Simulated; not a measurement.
# LiBPt: a trial structure relaxed, part 2 of 2

The task: take a trial cell of LiBPt to zero force and stress.

DFT PBE, scalar-relativistic, plane waves, PAW. The steps go on from the part before.

**4. Full relaxation**

The end of the coarse run is made exact in the group found at a tolerance of 0.06 Å and reduced to its primitive cell.

input.yaml reads:

```yaml
crystal:
  lattice:
    - [3.0425699608, 0.0, 0.0]
    - [0.0, 3.0425699608, 0.0]
    - [0.0, 0.0, 4.5506332703]
  atoms:
    - { symbol: Li, position: [0.0, 0.0, 0.5] }
    - { symbol: B, position: [0.0, 0.0, 0.0] }
    - { symbol: Pt, position: [0.5, 0.5, 0.0] }
basis:
  ecutwfc: 420
kpoints:
  mp_grid: { grid: [16, 16, 10] }
hamiltonian:
  xc: pbe
scf:
  occupations: { method: gaussian, width: 0.1 }
output:
  forces: true
  stress: true
  eigenvalues: true
  write_density: true
  write_potential: true
  elf: true
  volumetric_format: npy
relax:
  adjacent_minimum: "off"
  f_tol: 0.01
  max_steps: 80
  cell: { stress_tol: 0.05 }
```

The run is started by

```console
> dft run input.yaml --threads 1 --pin off --max-ram 2560MiB --backend cpu --events-out ev --progress --plain --runs-dir out
```

The log of the run, cut to the lines that bear on the results:

```text
Warning: RAYON_NUM_THREADS=1 ignored (pool sized by the plan → 1); use --threads N
[...]
Pseudopotentials: kind: paw
Pseudopotential: Li, paw, valence charge 3, recommended cutoff 420 eV (normal), Li.paw
Pseudopotential: B, paw, valence charge 3, recommended cutoff 420 eV (normal), B.paw
Pseudopotential: Pt, paw, valence charge 18, recommended cutoff 420 eV (normal), Pt.paw
Functional definition: PBE
[...]
Crystal: 3 atoms, lattice volume = 42.126 Å³
Basis set: ecut = 420 eV, 807 PW (Γ), exchange–correlation on 48×48×64 points (8 copies of the dense FFT grid, shifted against one another)
Bands: 16, of which v1, the nominal top of the filled ones, is band 12 counted from 1 (11 counted from 0)
Symmetry: 16 space group operations
Space group: P4/mmm (ITA 123), of the structure as read, at distance tolerance 3.5e-5 Å
k-points: 270 of 2560
[...]
--- Stress (GPa, compression-positive) ---
        0.000947       0.000000       0.000000
        0.000000       0.000947       0.000000
        0.000000       0.000000       0.003104
  P = ⅓ Tr σ = 0.0017 GPa (0.017 kbar)
--- Band table (eV; the first three rows and the last of 270) ---
  k-point 0: bands = ["-88.3533", "-42.6769", "-42.6769", "-42.3385", "-35.9434", "-0.6084", "5.0198", "6.3082", "7.4920", "7.5128", "7.9674", "7.9674", "11.8848", "11.8848", "14.7362", "20.3184"]
[...]
--- Relaxed structure (3 steps of the walk, 3 accepted, 1 SCFs on fresh bases) ---
  F+E_penalty+E_count = -12883.99672349 eV   max|allowed force component| = 1.695e-29 eV/Å   (the final SCF, on the basis selected at the relaxed cell)
  cell:  # Å, volume = 42.2873 Å³
    - [3.0424793761855318, 8.223059735645381e-38, 0.0]
    - [8.223059735645381e-38, 3.0424793761855318, 0.0]
    - [0.0, 0.0, 4.568297930718495]
  atoms:
    - { symbol: Li, position: [5.254348585949897e-37, 3.4771424465844913e-38, 0.5] }
    - { symbol: B, position: [-2.9362536215602365e-37, -1.9317458036580505e-38, 0.0] }
    - { symbol: Pt, position: [0.5, 0.5, 0.0] }
```

Run time: 30 s. Hardware: 1 thread of Intel Xeon 6975P-C (Granite Rapids), shared host; peak memory 0.53 GiB.

The steps of the relaxation:

```
step  E - E(step 1) (eV/cell)  largest force component (eV/Å)  pressure (GPa)  volume (Å³)
   1                   0.0000                          0.0000            0.15        42.13
   2                  -0.0001                          0.0000            0.03        42.25
   3                  -0.0001                          0.0000            0.00        42.29
   4                  -0.0002                          0.0000            0.00        42.29
```

Step 1 is the start. Step 4 repeats the geometry before it on a plane-wave basis chosen anew for that cell, so its energy need not be comparable with the rows above.

|  | before | after | change |
| --- | --- | --- | --- |
| a (Å) | 3.043 | 3.042 | 0.0 % |
| b (Å) | 3.043 | 3.042 | 0.0 % |
| c (Å) | 4.551 | 4.568 | +0.4 % |
| volume (Å³/atom) | 14.04 | 14.10 | +0.4 % |
| shortest distance (Å) | 2.151 | 2.151 | 0.0 % |
| space group (0.01 Å) | P4/mmm | P4/mmm | same |

The run keeps the 16 symmetry operations of the start, so it could not have lowered the symmetry.

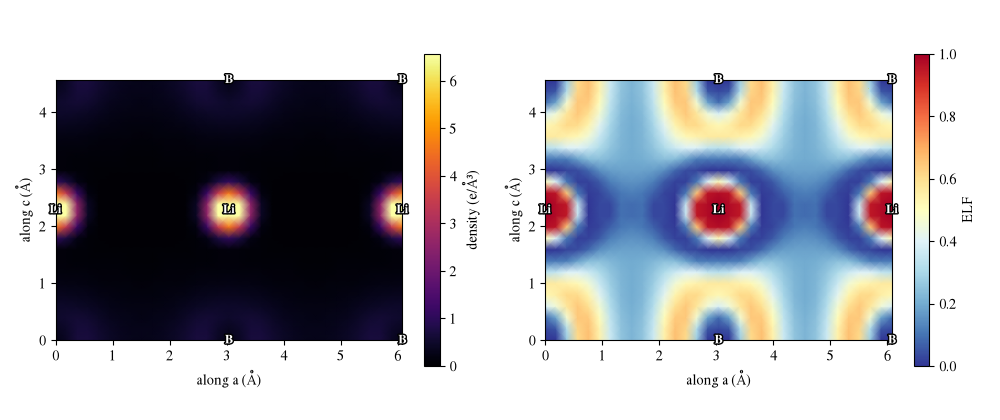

Density (left) and ELF (right) in a lattice plane of the grid's cell (edges 3.04 and 4.57 Å, at 0.000 of the third edge), which holds Li and B. Only atoms in the plane are labelled; the density scale stops at 6.57 e/Å³. Both are smooth fields of the valence electrons: close to the nuclei they are not physical.

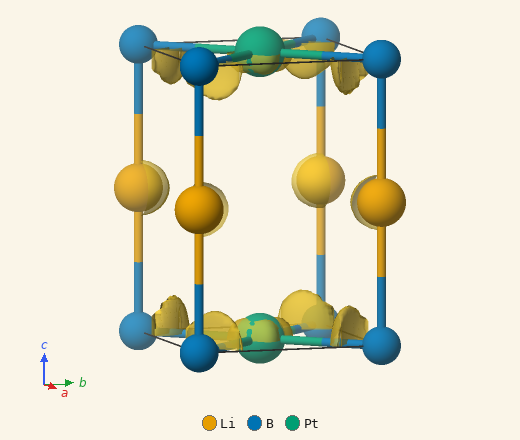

Surface of ELF = 0.67, drawn in one cell.

Outside the cores ELF peaks at 0.73 in the shell around B, 0.7 Å from B.

**5. A further run, with the input changed**

input.yaml reads:

```yaml
crystal:
  lattice:
    - [3.0424793762, 0.0, 0.0]
    - [0.0, 3.0424793762, 0.0]
    - [0.0, 0.0, 4.5682979307]
  atoms:
    - { symbol: Li, position: [0.0, 0.0, 0.5] }
    - { symbol: B, position: [0.0, 0.0, 0.0] }
    - { symbol: Pt, position: [0.5, 0.5, 0.0] }
basis:
  ecutwfc: 420
kpoints:
  mp_grid: { grid: [1, 1, 1] }
hamiltonian:
  xc: pbe
scf:
  occupations: { method: gaussian, width: 0.1 }
  max_iter: 50
output:
  forces: true
  eigenvalues: true
  stress: true
```

The run is started by

```console
> dft run input.yaml --threads 1 --pin off --max-ram 2560MiB --backend cpu --events-out ev --progress --plain --runs-dir out
```

The log of the run, cut to the lines that bear on the results:

```text
Warning: RAYON_NUM_THREADS=1 ignored (pool sized by the plan → 1); use --threads N
[...]
Pseudopotentials: kind: paw
Pseudopotential: Li, paw, valence charge 3, recommended cutoff 420 eV (normal), Li.paw
Pseudopotential: B, paw, valence charge 3, recommended cutoff 420 eV (normal), B.paw
Pseudopotential: Pt, paw, valence charge 18, recommended cutoff 420 eV (normal), Pt.paw
Functional definition: PBE
[...]
Crystal: 3 atoms, lattice volume = 42.287 Å³
Basis set: ecut = 420 eV, 815 PW (Γ), exchange–correlation on 48×48×64 points (8 copies of the dense FFT grid, shifted against one another)
Bands: 16, of which v1, the nominal top of the filled ones, is band 12 counted from 1 (11 counted from 0)
Symmetry: 16 space group operations
Space group: P4/mmm (ITA 123), of the structure as read, at distance tolerance 3.5e-5 Å
k-points: 1
[...]
SCF iter   1: F=—  HF=-12885.598628 eV  |F-HF|=—  |Δ(HF+E_count)|=         —  Δρ=1.07e-1  dr2=4.31e0  ethr=1.77e-3  ⟨swp⟩=5.0  Hψ=75  notcnv=0
[...]
SCF iter   8: F=-12884.078369 eV  HF=-12884.078369 eV  |F-HF|=4.18e-11  |Δ(HF+E_count)|=   8.95e-9  Δρ=2.29e-6  dr2=1.06e-9  ethr=3.33e-10  ⟨swp⟩=2.0  Hψ=55  notcnv=0
[...]
SCF converged after 8 iterations
Free energy (F): -12884.078369 eV
[...]
E sigma→0 (E₀):  -12884.078369 eV
Fermi energy:    9.458959 eV
[...]
--- Forces (eV/Å), atoms counted from 1 ---
  atom   1  Li     0.00000000     0.00000000     0.00000000
  atom   2  B      0.00000000     0.00000000     0.00000000
  atom   3  Pt     0.00000000     0.00000000     0.00000000
[...]
--- Stress (GPa, compression-positive) ---
      -17.800746       0.000000       0.000000
        0.000000     -17.800746       0.000000
        0.000000       0.000000      11.513334
  P = ⅓ Tr σ = -8.0294 GPa (-80.294 kbar)
--- Band table (eV) ---
  k-point 0: bands = ["-86.8113", "-41.2671", "-41.2671", "-41.0486", "-34.9648", "-1.7148", "5.2424", "6.7291", "6.9357", "8.1172", "8.8550", "8.8550", "10.0629", "10.0629", "15.1732", "19.4247"]
```

It took 0.63 s on 1 thread of Intel Xeon 6975P-C (Granite Rapids), shared host; peak memory 0.32 GiB.

**6. A look at that input**

The run converged and reported no error. Convergence says nothing about whether the input makes sense.

In the input, kpoints.mp_grid.grid is [1, 1, 1]. The zone is sampled at a single point, which suits only large cells or molecules.

The way back: set kpoints.mp_grid.grid to [16, 16, 10].

```csv
run,ending,energy change,pressure (GPa),gap (eV),force (eV/Å),cycles,time
step 4,converged,0,0.0,0.00,0.00,-,30 s
altered,converged,-27.2 meV/atom,-8.0,1.21,0.00,8,0.63 s
```

Changing the k-point mesh moves the energy by -27.2 meV/atom, and the pressure goes from 0.0 to -8.0 GPa and a gap of 1.21 eV opens on the mesh. The energy is not variational in the mesh, so the sign tells nothing. A gap read on a mesh depends on which points the mesh holds, and a coarse mesh shifts the density too.

**7. Outcome**

This closing draws on all 2 parts. Changes of volume or cell count from the first structure of part 1.

```
                              quantity                                                                      value
symmetry at the end (tolerance 0.05 Å)                                               space group P4/mmm (No. 123)
                     conventional cell  a = 3.042 Å, b = 3.042 Å, c = 4.568 Å, α = 90.00°, β = 90.00°, γ = 90.00°
                                volume                                                              14.10 Å³/atom
              energy over the elements                                                              -0.12 eV/atom
                       gap on the mesh                                                               none (metal)
```

The symmetry goes from space group Cmmm (No. 65) to space group P4/mmm (No. 123), and the volume per atom grows by 20.8 % from the first guess. A negative formation energy is needed for stability but isn't enough; other structures and compounds were not set against it here. No finished test with a distortion of lower symmetry is shown, so the end may be a saddle point. The runs treat Pt without spin-orbit coupling.
